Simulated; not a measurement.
# Calculations on CH9NOSSi2

Part 1: Relaxation

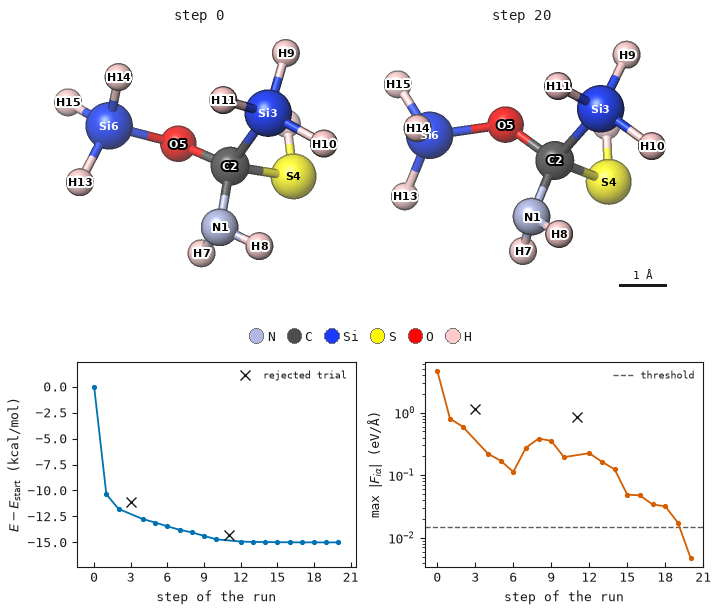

First and last geometry of a relaxation of CH9NOSSi2, with the history of the run. The picture is a ball-and-stick view, seen at a tilt.

The run was meant to prepare an end point of a later path (torsion) calculation, from a guessed geometry; whether the relaxed structure still is that end point isn't judged here.

Level of theory: RKS B3LYP/def2-SVP. Settings: no spin polarisation; force threshold 0.015 eV/Å; at most 40 steps.

What do the curves and the structures tell?

It converged. The atom that moves furthest after the best rigid fit is an H atom (1.28 Å). Largest moves by element: H 1.28 Å, O 0.51 Å, N 0.32 Å, S 0.28 Å, Si 0.24 Å, C 0.14 Å. Among the contacts that change: C–S 1.807 → 1.892 Å, H–N 0.959 → 1.018 Å, H–S 1.307 → 1.352 Å, H–N 1.059 → 1.022 Å. Bond angles that change, for instance: Si–C–O 119.7° → 108.1°, C–N–H 102.2° → 112.6°, Si–C–S 101.1° → 108.1°. Among other motions, groups turn about C–O by about 45°, C–N by about 35°. After 18 accepted moves (20 points after the start) the energy has fallen by 15.0 kcal/mol. Largest force component: 4.6 eV/Å at the start, 0.0048 eV/Å at the end. The line search rejected the trial steps at points 3, 11 of the run, counted from 0. Cost: 88 s on 2 threads of AMD EPYC 9R14 (Zen 4), with other jobs on the host, peak memory 0.45 GiB.

```
step  E − E(0), kcal/mol  largest force component, eV/Å      note
   0                0.00                         4.6125          
   1              -10.37                         0.7990          
   2              -11.78                         0.5988          
   3              -11.15                         1.1333  rejected
   4              -12.76                         0.2204          
   5              -13.09                         0.1706          
   6              -13.46                         0.1132          
   7              -13.79                         0.2754          
   8              -14.04                         0.3859          
   9              -14.38                         0.3534          
  10              -14.71                         0.1944          
  11              -14.30                         0.8380  rejected
  12              -14.92                         0.2248          
  13              -14.96                         0.1640          
  14              -14.97                         0.1241          
  15              -14.99                         0.0489          
  16              -14.99                         0.0476          
  17              -15.00                         0.0341          
  18              -15.00                         0.0318          
  19              -15.00                         0.0174          
  20              -15.00                         0.0048
```

Part 2: Relaxation

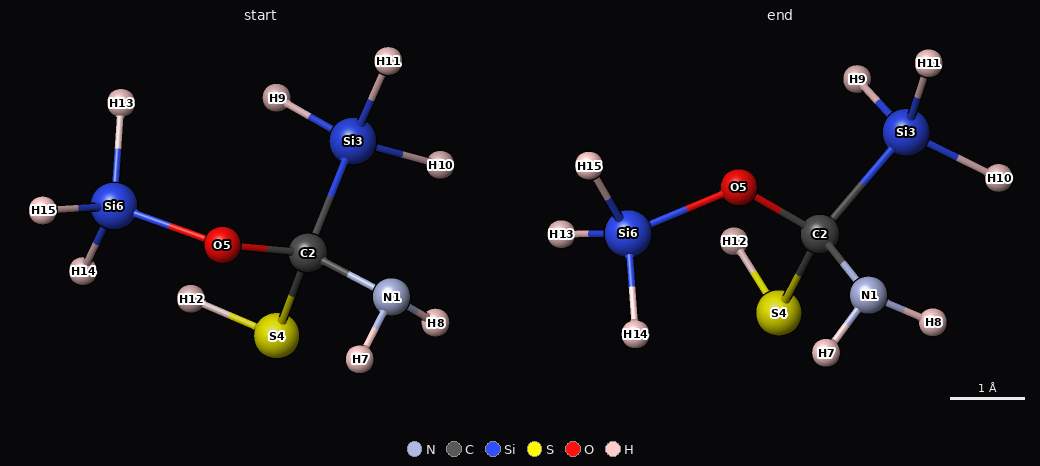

The structure of CH₉NOSSi₂ before (left) and after (right) a relaxation, at one scale.

A ball-and-stick model, seen at a tilt.

The run was meant to prepare an end point of a later path (torsion) calculation, from a guessed geometry; whether the relaxed structure still is that end point isn't judged here.

All numbers below come from RKS B3LYP/def2-SVP.

The input:
```yaml
crystal:
  periodic: [false, false, false]
  atoms:
    - { symbol: "N", position_ang: [-0.9323, -0.5817, 1.333] }
    - { symbol: C, position_ang: [-0.4736, -0.4282, -0.0441] }
    - { symbol: Si, position_ang: [1.2312, -1.2878, -0.2146] }
    - { symbol: S, position_ang: [-1.5162, -1.521, -1.0364] }
    - { symbol: O, position_ang: [-0.6584, 0.8868, -0.5691] }
    - { symbol: Si, position_ang: [-0.33623, 1.27609, -2.17638] }
    - { symbol: H, position_ang: [-1.8916, -0.1337, 1.3004] }
    - { symbol: H, position_ang: [-1.1023, -1.5109, 1.4989] }
    - { symbol: H, position_ang: [1.7117, -1.2981, -1.5819] }
    - { symbol: H, position_ang: [1.2127, -2.6892, 0.3326] }
    - { symbol: H, position_ang: [2.2877, -0.5613, 0.6091] }
    - { symbol: H, position_ang: [-1.2004, -1.0388, -2.2099] }
    - { symbol: H, position_ang: [1.10618, 1.11084, -2.47137] }
    - { symbol: H, position_ang: [-1.16987, 0.45176, -3.03898] }
    - { symbol: H, position_ang: [-0.68021, 2.67469, -2.38212] }
basis:
  gaussian: { orbitals: def2-SVP }
hamiltonian:
  xc: b3lyp
relax:
  f_tol: 0.015
  max_steps: 40
```

Command:
```bash
dft run input.yaml --threads 2 --pin off --max-ram 3072MiB --backend cpu --events-out ev --progress --plain --runs-dir out
```

Question: Describe what moved and what it gained.

Answer: The energy falls by 96.6 kJ/mol in 33 accepted moves (34 points after the start). The largest force component goes from 4.9 to 0.013 eV/Å. The line search rejected the trial step at point 27 of the run, counted from 0. The atom that moves furthest after the best rigid fit is H14 (2.24 Å). Largest moves by element: H 2.24 Å, O 1.00 Å, S 0.64 Å, N 0.59 Å, Si 0.54 Å, C 0.46 Å. Among the contacts that change: S4–Si6 3.243 → 3.377 Å, C2–S4 1.807 → 1.917 Å, N1–H8 0.959 → 1.019 Å, S4–H12 1.307 → 1.355 Å. Bond angles that change, for instance: Si3–C2–O5 119.7° → 106.7°, C2–N1–H7 102.2° → 112.5°, Si3–C2–S4 101.1° → 109.5°. Among other motions, groups turn about C2–O5 by about 105°.

Part 3: Path

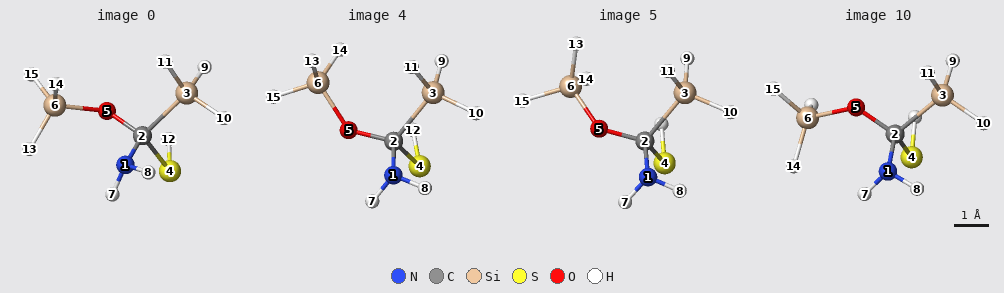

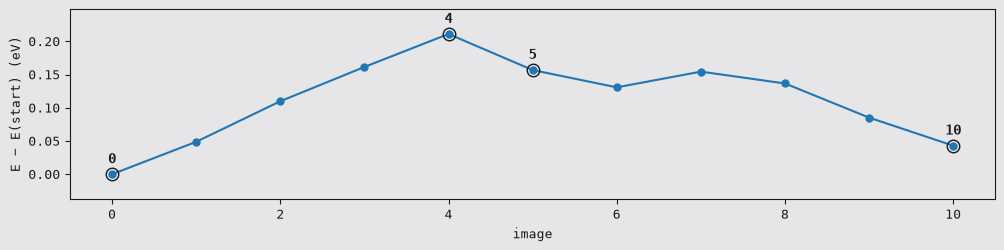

A search for the minimum-energy path of CH₉NOSSi₂ by the nudged elastic band. Images are numbered from 0 (start) to 10 (end). Style: ball-and-stick. Shown at a tilt.

All numbers below come from RKS B3LYP/def2-SVP. Settings: 9 movable images; climbing image; force threshold 0.05 eV/Å; iteration limit 49; starting path through a guess of the saddle point.

> What happens along the path, and what is the barrier?

The path has more than one stage, and so few images may leave a stage unresolved. No bond forms or breaks between the ends. Among the angles between lasting bonds that change up to the highest image: C2–O5–Si6 123.8° → 136.3°, Si3–C2–O5 108.1° → 117.2°. Forward barrier 0.211 eV, backward barrier 0.168 eV, with image 4 at the top; the reaction energy is +0.043 eV. The profile has 2 maxima (images 4, 7) with a dip at image 6 (+0.131 eV), so the process runs in steps. The band converged in 43 iterations. The largest component of the band force went from 720 to 0.037 eV/Å. The climbing image converged on the top of the path. Its vibrational analysis gives one imaginary mode (79i cm⁻¹), as a transition state must have.

The run took 24 min on 2 threads of AMD EPYC 9R14 (Zen 4), with other jobs on the host, peak memory 0.46 GiB.
